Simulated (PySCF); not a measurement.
**C4H9NOSi2 (SMILES N#C[C@]([SiH3])(C=O)C[SiH3]): density, localisation and related maps**

```yaml
atoms:
  - { symbol: N, position_ang: [-0.0021, -2.5676, 1.0961] }
  - { symbol: C, position_ang: [-0.1846, -1.5474, 0.6086] }
  - { symbol: C, position_ang: [-0.4321, -0.2693, 0.0231] }
  - { symbol: Si, position_ang: [-2.1109, 0.3618, 0.8020] }
  - { symbol: C, position_ang: [-0.7346, -0.3863, -1.4255] }
  - { symbol: O, position_ang: [-0.4624, 0.4461, -2.2498] }
  - { symbol: C, position_ang: [0.6722, 0.7461, 0.3219] }
  - { symbol: Si, position_ang: [2.3883, 0.1976, -0.3183] }
  - { symbol: H, position_ang: [-2.3688, 1.6667, 0.2036] }
  - { symbol: H, position_ang: [-3.1624, -0.6065, 0.5068] }
  - { symbol: H, position_ang: [-1.8528, 0.4441, 2.2367] }
  - { symbol: H, position_ang: [-1.2920, -1.3046, -1.6957] }
  - { symbol: H, position_ang: [0.3961, 1.6884, -0.1539] }
  - { symbol: H, position_ang: [0.7221, 0.9281, 1.3973] }
  - { symbol: H, position_ang: [2.7768, -1.0114, 0.4079] }
  - { symbol: H, position_ang: [3.3100, 1.2942, -0.0194] }
  - { symbol: H, position_ang: [2.3303, -0.0681, -1.7514] }
```

Geometry: GFN2-xTB.

Level of theory: PBE0/def2-SVPD, SCF density, gas phase (PySCF 2.14.0).

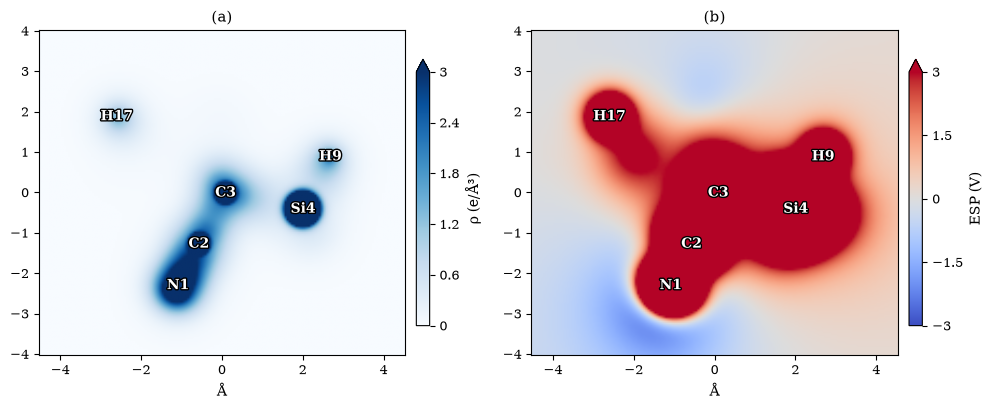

Figure 1. (a) total electron density; (b) molecular electrostatic potential on the plane of atoms C2, C3 and Si4.

**What does the map show?**

- The plane passes through N, C, Si and H nuclei.
- C–N (1.15 Å): the density is about 3.6 e/Å³ at the midpoint.
- C–C (1.43 Å): ρ is about 1.9 e/Å³ halfway.
- In this plane, outside the dense part of the molecule, the potential is most negative (−2.0 V) near N1.

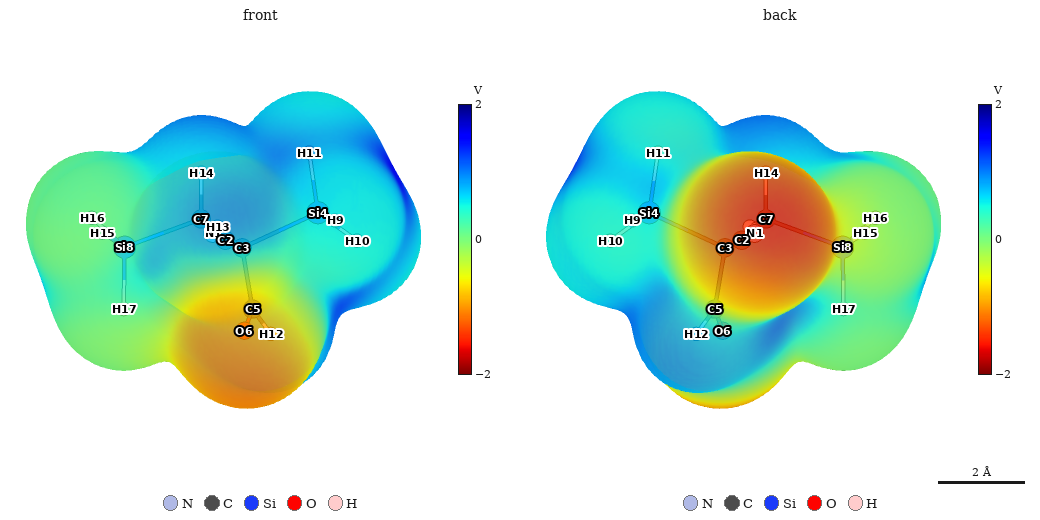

Figure 2. The electrostatic potential painted on the density surface at 0.001 e/bohr³, seen from the front and from behind; the colour scale runs from red (negative) to blue (positive).

**Where is the surface potential most negative and most positive?**

The most negative region (about −1.5 V) lies over N1, the most positive (about +1.4 V) over Si4. N1 is a likely acceptor of a hydrogen bond.

Time and hardware: the TDDFT PBE0/def2-SVPD run behind this (17 atoms in its input) took 1.9 min on one thread of Arm Neoverse V1, with a peak memory of 1 GiB. The host was shared with other jobs.
